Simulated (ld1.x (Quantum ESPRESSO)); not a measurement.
**Pseudopotential generation, with input and output: Hf**

Hafnium (Hf, Z = 72), core [Xe] 4f14, reference valence 5d2 6s2 6p0, valence charge 4. Level asked for: ultrasoft potential, PBE, scalar-relativistic, made with ld1.x (Quantum ESPRESSO) 7.5.

Input file:
```
 &input
   title='Hf', zed=72., rel=1, dft='PBE', iswitch=3,
   config='[Xe] 4f14 5d2 6s2 6p0',
   nld=3, rlderiv=4.20, eminld=-2.0, emaxld=5.0, deld=0.02
 /
 &inputp
   pseudotype=3, tm=.true., lloc=-1, rcloc=3.30,
   nlcc=.true., new_core_ps=.true., rcore=1.15,
   which_augfun='PSQ', rmatch_augfun_nc=.true.,
   file_pseudopw='Hf.UPF', file_wfcaegen='ae.wfc', file_wfcncgen='nc.wfc', file_beta='beta', file_chi='chi', file_wfcusgen='us.wfc'
 /
6
6S  1  0   2.00   0.00  1.80  2.45  0.0
6S  1  0   0.00   0.40  1.80  2.45  0.0
6P  2  1   0.00   0.00  3.55  3.85  0.0
6P  2  1   0.00   0.60  3.55  3.85  0.0
5D  3  2   2.00   0.00  2.60  3.05  0.0
5D  3  2   0.00   1.30  2.60  3.05  0.0
 &test
   configts(1)='5d2 6s2 6p0'
 /
```

Command:
```bash
ld1.x < Hf.in > Hf.out
```

The program's output:
```
     Program LD1 v.7.5
     --------------------------- All-electron run ----------------------------

     Hf
     scalar relativistic calculation

     atomic number is 72.00
     dft =PBE   lsd =0 sic =0 latt =0  beta=0.20 tr2=1.0E-14
     Exchange-correlation= PBE
                           (   1   4   3   4   0   0   0)
     mesh =1271 r(mesh) =  99.31870 a.u. xmin = -7.00 dx = 0.01250
     1 Ry =  13.60569312 eV, c = 137.03599908

     n l     nl                  e(Ry)          e(Ha)          e(eV)
     1 0     1S 1( 2.00)     -4798.6110     -2399.3055    -65288.4286
     2 0     2S 1( 2.00)      -820.6457      -410.3228    -11165.4529
     2 1     2P 1( 6.00)      -720.5158      -360.2579     -9803.1172
     3 0     3S 1( 2.00)      -186.9869       -93.4935     -2544.0869
     3 1     3P 1( 6.00)      -157.0786       -78.5393     -2137.1631
     4 0     4S 1( 2.00)       -37.6716       -18.8358      -512.5485
     4 1     4P 1( 6.00)       -27.8617       -13.9309      -379.0778
     3 2     3D 1(10.00)      -121.7032       -60.8516     -1655.8558
     5 0     5S 1( 2.00)        -4.9256        -2.4628       -67.0155
     5 1     5P 1( 6.00)        -2.6146        -1.3073       -35.5735
     4 2     4D 1(10.00)       -15.1900        -7.5950      -206.6705
     4 3     4F 1(14.00)        -1.2373        -0.6187       -16.8347
     5 2     5D 1( 2.00)        -0.1976        -0.0988        -2.6887
     6 0     6S 1( 2.00)        -0.3754        -0.1877        -5.1082
     6 1     6P 1( 0.00)        -0.1026        -0.0513        -1.3962

     final scf error:  9.5E-15 reached in  28 iterations

     Etot =  -30156.442974 Ry,  -15078.221487 Ha, -410299.308785 eV

     Ekin =   33046.727666 Ry,   16523.363833 Ha,  449623.635342 eV
     Encl =  -74400.522534 Ry,  -37200.261267 Ha,-1012270.677782 eV
     Eh   =   11812.508265 Ry,    5906.254132 Ha,  160717.362466 eV
     Exc  =    -615.156371 Ry,    -307.578186 Ha,   -8369.628810 eV

     normalization and overlap integrals

     s(1S/1S) =  1.000000  <r> =   0.0190  <r2> =    0.0005  r(max) =   0.0120
     s(2S/2S) =  1.000000  <r> =   0.0804  <r2> =    0.0076  r(max) =   0.0679
     s(2P/2P) =  1.000000  <r> =   0.0717  <r2> =    0.0063  r(max) =   0.0556
     s(3S/3S) =  1.000000  <r> =   0.2086  <r2> =    0.0498  r(max) =   0.1917
     s(3P/3P) =  1.000000  <r> =   0.2085  <r2> =    0.0504  r(max) =   0.1893
     s(4S/4S) =  1.000000  <r> =   0.4682  <r2> =    0.2475  r(max) =   0.4375
     s(4P/4P) =  1.000000  <r> =   0.4976  <r2> =    0.2818  r(max) =   0.4599
     s(3D/3D) =  1.000000  <r> =   0.1890  <r2> =    0.0419  r(max) =   0.1550
     s(5S/5S) =  1.000000  <r> =   1.1348  <r2> =    1.4495  r(max) =   1.0109
     s(5P/5P) =  1.000000  <r> =   1.3423  <r2> =    2.0507  r(max) =   1.1599
     s(4D/4D) =  1.000000  <r> =   0.5352  <r2> =    0.3323  r(max) =   0.4716
     s(4F/4F) =  1.000000  <r> =   0.6773  <r2> =    0.5953  r(max) =   0.4542
     s(5D/5D) =  1.000000  <r> =   2.5139  <r2> =    7.9530  r(max) =   1.6876
     s(6S/6S) =  1.000000  <r> =   3.4500  <r2> =   13.5887  r(max) =   2.8888
     s(6P/6P) =  1.000000  <r> =   5.1293  <r2> =   30.7367  r(max) =   4.0484

     ------------------------ End of All-electron run ------------------------

     --------------------- Generating US pseudopotential ---------------------

      Generating local potential from pseudized AE potential:
      Matching radius rcloc =   3.3000

      Local pseudo, rcloc= 3.315 Estimated cut-off energy=     2.21 Ry

      Computing core charge for nlcc:

       r > 1.16 : true rho core
      Core charge pseudized with two Bessel functions
      Integrated core pseudo-charge :  21.29
      Wfc-us  6S rcutus= 2.456  Estimated cut-off energy=    19.95 Ry
      Wfc-us  6S rcutus= 2.456  Estimated cut-off energy=     7.77 Ry
      Wfc-us  6P rcutus= 3.851  Estimated cut-off energy=     5.00 Ry
      Wfc-us  6P rcutus= 3.851  Estimated cut-off energy=     6.57 Ry
      Wfc-us  5D rcutus= 3.075  Estimated cut-off energy=    12.23 Ry
      Wfc-us  5D rcutus= 3.075  Estimated cut-off energy=    10.55 Ry

     Q pseudized with Bessel functions
     Expected ecutrho=      91.8388 due to l1=  0   l2=  1

       Warning: n=1, l=0 expected 0 nodes, found 1
       Setting wfc to zero for this iteration
       (This warning will only be printed once per wavefunction)

       Zero norm: self consistency problem; state:  2 (l=  0, j=0.0)

     ------------------- End of pseudopotential generation -------------------

     --------------------------- All-electron run ----------------------------

     Hf
     scalar relativistic calculation

     atomic number is 72.00
     dft =PBE   lsd =0 sic =0 latt =0  beta=0.20 tr2=1.0E-14
     Exchange-correlation= PBE
                           (   1   4   3   4   0   0   0)
     mesh =1271 r(mesh) =  99.31870 a.u. xmin = -7.00 dx = 0.01250
     1 Ry =  13.60569312 eV, c = 137.03599908

     n l     nl                  e(Ry)          e(Ha)          e(eV)
     1 0     1S 1( 2.00)     -4798.6110     -2399.3055    -65288.4286
     2 0     2S 1( 2.00)      -820.6457      -410.3228    -11165.4529
     2 1     2P 1( 6.00)      -720.5158      -360.2579     -9803.1172
     3 0     3S 1( 2.00)      -186.9869       -93.4935     -2544.0869
     3 1     3P 1( 6.00)      -157.0786       -78.5393     -2137.1631
     4 0     4S 1( 2.00)       -37.6716       -18.8358      -512.5485
     4 1     4P 1( 6.00)       -27.8617       -13.9309      -379.0778
     3 2     3D 1(10.00)      -121.7032       -60.8516     -1655.8558
     5 0     5S 1( 2.00)        -4.9256        -2.4628       -67.0155
     5 1     5P 1( 6.00)        -2.6146        -1.3073       -35.5735
     4 2     4D 1(10.00)       -15.1900        -7.5950      -206.6705
     4 3     4F 1(14.00)        -1.2373        -0.6187       -16.8347
     5 2     5D 1( 2.00)        -0.1976        -0.0988        -2.6887
     6 0     6S 1( 2.00)        -0.3754        -0.1877        -5.1082
     6 1     6P 1( 0.00)        -0.1026        -0.0513        -1.3962

     final scf error:  9.5E-15 reached in  28 iterations

     Etot =  -30156.442974 Ry,  -15078.221487 Ha, -410299.308785 eV

     Ekin =   33046.727666 Ry,   16523.363833 Ha,  449623.635342 eV
     Encl =  -74400.522534 Ry,  -37200.261267 Ha,-1012270.677782 eV
     Eh   =   11812.508265 Ry,    5906.254132 Ha,  160717.362466 eV
     Exc  =    -615.156371 Ry,    -307.578186 Ha,   -8369.628810 eV

     normalization and overlap integrals

     s(1S/1S) =  1.000000  <r> =   0.0190  <r2> =    0.0005  r(max) =   0.0120
     s(2S/2S) =  1.000000  <r> =   0.0804  <r2> =    0.0076  r(max) =   0.0679
     s(2P/2P) =  1.000000  <r> =   0.0717  <r2> =    0.0063  r(max) =   0.0556
     s(3S/3S) =  1.000000  <r> =   0.2086  <r2> =    0.0498  r(max) =   0.1917
     s(3P/3P) =  1.000000  <r> =   0.2085  <r2> =    0.0504  r(max) =   0.1893
     s(4S/4S) =  1.000000  <r> =   0.4682  <r2> =    0.2475  r(max) =   0.4375
     s(4P/4P) =  1.000000  <r> =   0.4976  <r2> =    0.2818  r(max) =   0.4599
     s(3D/3D) =  1.000000  <r> =   0.1890  <r2> =    0.0419  r(max) =   0.1550
     s(5S/5S) =  1.000000  <r> =   1.1348  <r2> =    1.4495  r(max) =   1.0109
     s(5P/5P) =  1.000000  <r> =   1.3423  <r2> =    2.0507  r(max) =   1.1599
     s(4D/4D) =  1.000000  <r> =   0.5352  <r2> =    0.3323  r(max) =   0.4716
     s(4F/4F) =  1.000000  <r> =   0.6773  <r2> =    0.5953  r(max) =   0.4542
     s(5D/5D) =  1.000000  <r> =   2.5139  <r2> =    7.9530  r(max) =   1.6876
     s(6S/6S) =  1.000000  <r> =   3.4500  <r2> =   13.5887  r(max) =   2.8888
     s(6P/6P) =  1.000000  <r> =   5.1293  <r2> =   30.7367  r(max) =   4.0484

     ------------------------ End of All-electron run ------------------------

     Computing logarithmic derivative in   4.17704

 %%%%%%%%%%%%%%%%%%%%%%%%%%%%%%%%%%%%%%%%%%%%%%%%%%%%%%%%%%%%%%%%%%%%%%%%%%%%%%
     Error in routine chargeps (1):
     negative rho
 %%%%%%%%%%%%%%%%%%%%%%%%%%%%%%%%%%%%%%%%%%%%%%%%%%%%%%%%%%%%%%%%%%%%%%%%%%%%%%

     stopping ...
```

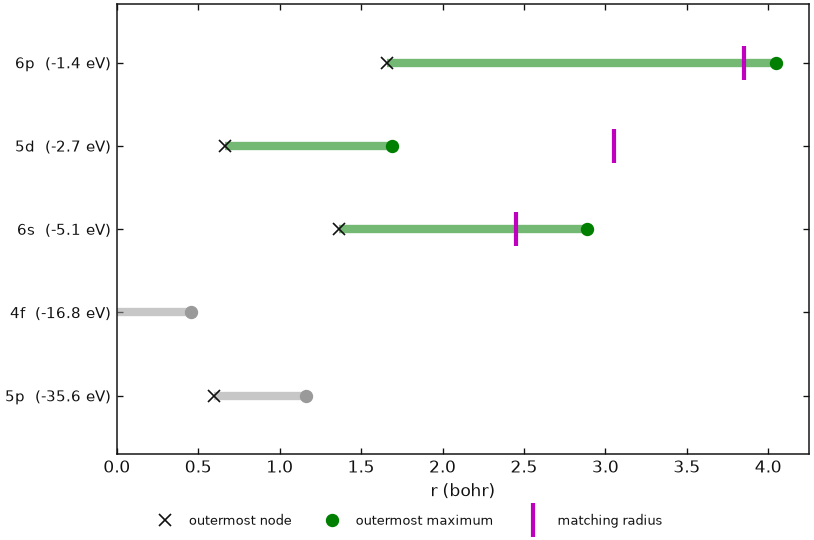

Figure 1. Outer shells of the all-electron reference atom: each bar runs from the outermost node (or the nucleus) to the outermost maximum of u(r); the tick is the radius chosen for the pseudo-wave. Shells without a tick have no pseudo-wave of their own. Levels, nodes and maxima are from ld1.x, scalar-relativistic.

- Radii against the shells: 6s: 2.45 bohr, between node and maximum; 5d: 3.05 bohr, outside the maximum; 6p: 3.85 bohr, between node and maximum.

What the run reported:

| quantity | value |
| --- | --- |
| outcome | ended with an error |
| hardware | 1 CPU thread, shared host |
| wall time | 0.55 s |

Diagnosis:

The generator stopped with the message “chargeps: negative rho”. In words: the spherical valence density built from the smooth waves and the augmentation charge turned negative at some radius.
